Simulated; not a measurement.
C2H10BNOSi: several calculations on one system

**1. Relaxation**

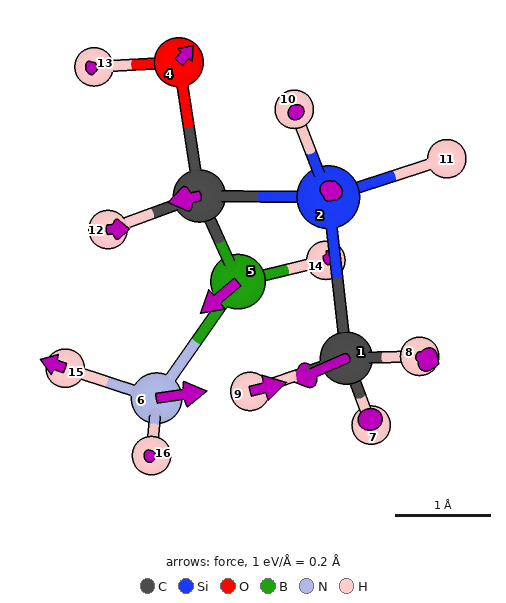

Starting geometry of C2H10BNOSi with the computed forces as purple arrows. A ball-and-stick model, seen from a free direction.

The run was meant to prepare an end point of a later path (torsion) calculation, from a guessed geometry; whether the relaxed structure still is that end point isn't judged here.

Method: RKS r2SCANh/STO-3G. (no spin polarisation; force threshold 0.015 eV/Å; at most 40 steps)

What follows when this structure is relaxed?

It isn't relaxed: the largest force vector, on a C atom, is 4.39 eV/Å. The final displacements have little in common with the starting forces (cosine between the two patterns −0.06). The atom that moves furthest after the best rigid fit is an H atom (1.61 Å). Largest moves by element: H 1.61 Å, N 0.43 Å, B 0.33 Å, O 0.27 Å, C 0.21 Å, Si 0.03 Å. Some distances before and after: B–N 1.540 → 1.384 Å, C–H 1.145 → 1.093 Å, C–H 1.054 → 1.093 Å, H–Si 1.481 → 1.444 Å. Among the angles between lasting bonds that change: B–N–H 107.5° → 124.0°, B–N–H 108.2° → 124.0°, H–N–H 104.5° → 112.0°. Among other motions, groups turn about C–O by about 30°, B–C by about 30°. Over 20 geometry steps the energy falls by 2.243 eV. The largest force component goes from 3.6 to 0.012 eV/Å. Cost: 2 min on 1 thread of Arm Neoverse V2, on a shared host, peak memory 0.21 GiB.

Limits of the set-up: STO-3G is a minimal basis, so the numbers are rough.

**2. Relaxation**

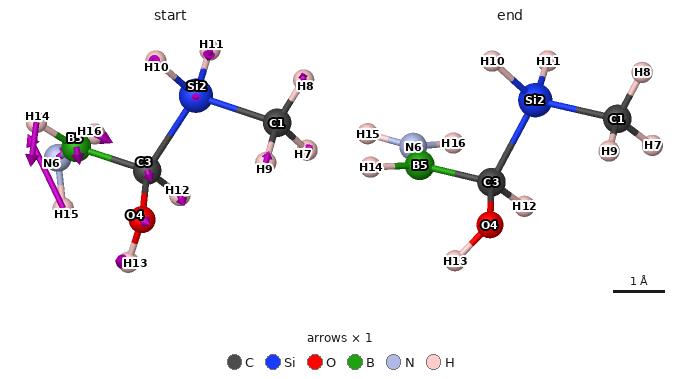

The structure of C$_{2}$H$_{10}$BNOSi before (left) and after (right) a relaxation, at one scale. The purple arrows give the displacements, at their true length.

A ball-and-stick model, seen from a free direction.

The run was meant to prepare an end point of a later path (torsion) calculation, from a guessed geometry; whether the relaxed structure still is that end point isn't judged here.

These are results of an electronic-structure code, RKS r2SCANh/STO-3G, not measurements.

The input:
```yaml
crystal:
  periodic: [false, false, false]
  atoms:
    - { symbol: C, position_ang: [-0.1134, -2.2002, 0.3584] }
    - { symbol: Si, position_ang: [1.0009, -0.9862, -0.5233] }
    - { symbol: C, position_ang: [0.5913, 0.7815, -0.0454] }
    - { symbol: O, position_ang: [0.57893, 0.83928, 1.43013] }
    - { symbol: B, position_ang: [1.63116, 1.76215, -0.67724] }
    - { symbol: "N", position_ang: [1.15954, 2.83679, -1.67373] }
    - { symbol: H, position_ang: [-1.1782, -1.9358, 0.0419] }
    - { symbol: H, position_ang: [0.1324, -3.1825, 0.0675] }
    - { symbol: H, position_ang: [-0.0622, -2.0077, 1.4862] }
    - { symbol: H, position_ang: [2.3873, -1.3032, -0.1083] }
    - { symbol: H, position_ang: [0.8541, -1.1356, -1.9572] }
    - { symbol: H, position_ang: [-0.48354, 0.98283, -0.39394] }
    - { symbol: H, position_ang: [0.09803, 1.71011, 1.59932] }
    - { symbol: H, position_ang: [2.75418, 1.72218, -0.41649] }
    - { symbol: H, position_ang: [0.43291, 3.39638, -1.21998] }
    - { symbol: H, position_ang: [0.66536, 2.34776, -2.4504] }
basis:
  gaussian: { orbitals: STO-3G }
hamiltonian:
  xc: r2scanh
relax:
  f_tol: 0.015
  max_steps: 40
```

Launched with:
```bash
dft run input.yaml --threads 1 --pin off --max-ram 2048MiB --backend cpu --events-out ev --progress --plain --runs-dir out
```

> Summarise the run.

Over 20 geometry steps the energy falls by 2.238 eV. The largest force component goes from 3.5 to 0.0064 eV/Å. The largest move after the best rigid fit is that of H15, 1.63 Å. Largest moves by element: H 1.63 Å, N 0.39 Å, B 0.36 Å, C 0.25 Å, O 0.24 Å, Si 0.13 Å. Near-neighbour distances that change, for instance: B5–N6 1.540 → 1.384 Å, C1–H9 1.145 → 1.093 Å, C1–H7 1.142 → 1.093 Å, C1–H8 1.054 → 1.093 Å. Among the angles between lasting bonds that change: B5–N6–H16 107.5° → 124.0°, B5–N6–H15 108.2° → 124.0°, H15–N6–H16 104.5° → 112.0°. Among other motions, groups turn about C3–B5 by about 35°, C3–O4 by about 30°.

Limits of the set-up: STO-3G is a minimal basis, so the numbers are rough.

**3. Path**

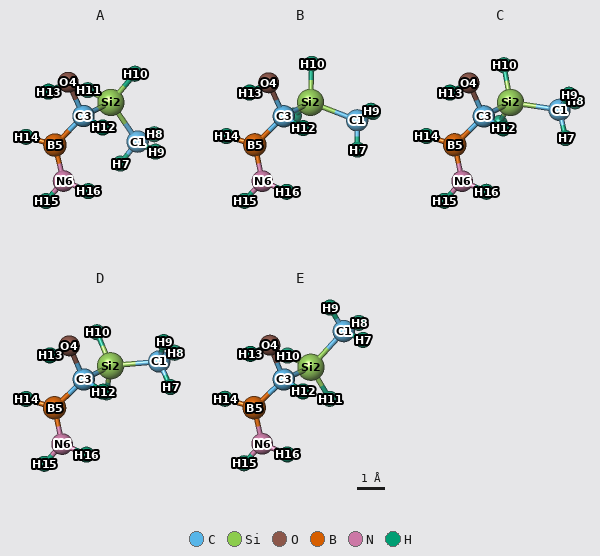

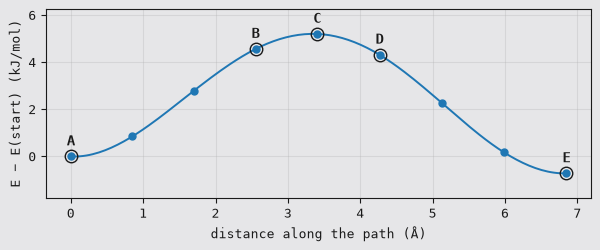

A nudged-elastic-band calculation for C2H10BNOSi. Images are numbered from 0 (start) to 8 (end). Frames A to E are images 0, 3, 4, 5, 8. Style: ball-and-stick. Shown from a free direction.

Computed with RKS r2SCANh/STO-3G.

The input:
```yaml
crystal:
  periodic: [false, false, false]
  atoms:
    - { symbol: C, position_ang: [-0.221633, -2.056419, 0.433855] }
    - { symbol: Si, position_ang: [0.961292, -0.979908, -0.538366] }
    - { symbol: C, position_ang: [0.788933, 0.83258, 0.015987] }
    - { symbol: O, position_ang: [1.907166, 1.559799, -0.633404] }
    - { symbol: B, position_ang: [-0.652233, 1.361274, -0.352651] }
    - { symbol: "N", position_ang: [-1.720467, 1.177297, 0.507661] }
    - { symbol: H, position_ang: [-1.260123, -1.764153, 0.257741] }
    - { symbol: H, position_ang: [-0.121581, -3.107562, 0.150969] }
    - { symbol: H, position_ang: [-0.03315, -1.985362, 1.508372] }
    - { symbol: H, position_ang: [2.315318, -1.424872, -0.303669] }
    - { symbol: H, position_ang: [0.672307, -1.101873, -1.94708] }
    - { symbol: H, position_ang: [0.928918, 0.835664, 1.120792] }
    - { symbol: H, position_ang: [1.604005, 2.530214, -0.540135] }
    - { symbol: H, position_ang: [-0.85509, 1.909812, -1.367118] }
    - { symbol: H, position_ang: [-2.687865, 1.482624, 0.302855] }
    - { symbol: H, position_ang: [-1.648794, 0.708388, 1.428491] }
basis:
  gaussian: { orbitals: STO-3G }
hamiltonian:
  xc: r2scanh
neb:
  order_check: false
  images: 7
  f_tol: 0.05
  max_iterations: 22
  initial_path: idpp
  final_atoms:
    - { symbol: C, position_ang: [1.04286809, -2.36058895, 0.46716761] }
    - { symbol: Si, position_ang: [-0.01511308, -1.09510288, -0.41281561] }
    - { symbol: C, position_ang: [0.26275547, 0.63236912, 0.33368559] }
    - { symbol: O, position_ang: [1.73136825, 0.83653621, 0.35030228] }
    - { symbol: B, position_ang: [-0.55210245, 1.69691553, -0.50191533] }
    - { symbol: "N", position_ang: [-1.89659619, 1.91614718, -0.25867805] }
    - { symbol: H, position_ang: [0.77502107, -2.43650823, 1.52403835] }
    - { symbol: H, position_ang: [0.9300462, -3.35235868, 0.02074571] }
    - { symbol: H, position_ang: [2.098953, -2.08473702, 0.41174015] }
    - { symbol: H, position_ang: [0.30086855, -1.08748251, -1.82117066] }
    - { symbol: H, position_ang: [-1.41159785, -1.43596468, -0.26407874] }
    - { symbol: H, position_ang: [-0.12274596, 0.58659708, 1.37759442] }
    - { symbol: H, position_ang: [1.79780414, 1.84431716, 0.49838624] }
    - { symbol: H, position_ang: [-0.04173463, 2.31505801, -1.35565872] }
    - { symbol: H, position_ang: [-2.48022858, 2.58250019, -0.79356865] }
    - { symbol: H, position_ang: [-2.44256303, 1.41980549, 0.4685254] }
```

Launched with:
```bash
dft run input.yaml --threads 1 --pin off --max-ram 2048MiB --backend cpu --events-out ev --progress --plain --runs-dir out
```

> Describe the mechanism and the energy profile.

The motion is a rotation about the Si2–C3 bond by about 120°. No bond forms or breaks between the ends. Forward barrier 5.20 kJ/mol, backward barrier 5.92 kJ/mol, with image 4 at the top; the reaction energy is −0.72 kJ/mol. The band converged in 5 iterations, with a climbing image at the top. At the top, the vibrational analysis gives one imaginary mode (46i cm⁻¹), as a transition state must have.

Limits of the set-up: STO-3G is a minimal basis, so the numbers are rough.

The run took 3.4 min on 1 thread of Arm Neoverse V2, with other jobs on the host, peak memory 0.15 GiB.
